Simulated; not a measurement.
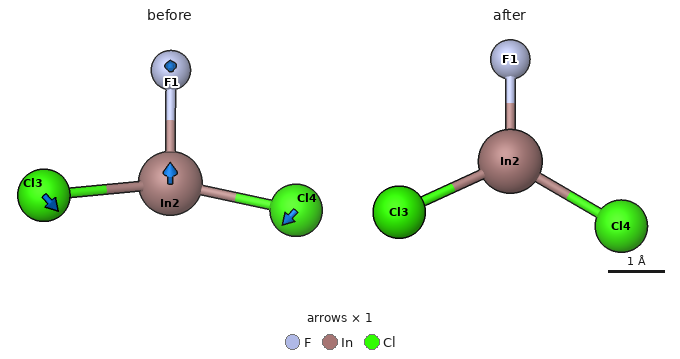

The structure of InCl2F before (left) and after (right) a relaxation, at one scale. The blue arrows give the displacements, at their true length.

The picture is a ball-and-stick view, seen at a tilt.

The run was meant to prepare an end point of a later path (inversion) calculation, from a guessed geometry; whether the relaxed structure still is that end point isn't judged here.

All numbers below come from RKS r2SCAN-D4/def2-SVP. Set-up: no spin polarisation; force threshold 0.015 eV/Å; at most 40 steps.

Q: Summarise the run.

A: The atom that moves furthest after the best rigid fit is In2 (0.47 Å). By element the largest moves are In 0.47 Å, Cl 0.42 Å, F 0.28 Å. Among the contacts that change: In2–Cl3 2.519 → 2.319 Å, F1–In2 2.049 → 1.944 Å, In2–Cl4 2.330 → 2.319 Å. Bond angles that change, for instance: Cl3–In2–Cl4 145.5° → 123.2°, F1–In2–Cl3 97.3° → 118.5°, F1–In2–Cl4 102.2° → 118.4°. The energy falls by 0.791 eV in 4 geometry steps. The largest force component goes from 2.6 to 0.003 eV/Å.

The r2SCAN-D4/def2-SVP relaxation behind this (4 atoms in its input) took 35 s (wall time) on one thread (processor not recorded). Launch command: `dft run input.yaml --threads 1 --pin off --max-ram 2048MiB --backend cpu --events-out ev --progress --plain --runs-dir out`. The program was a development build.
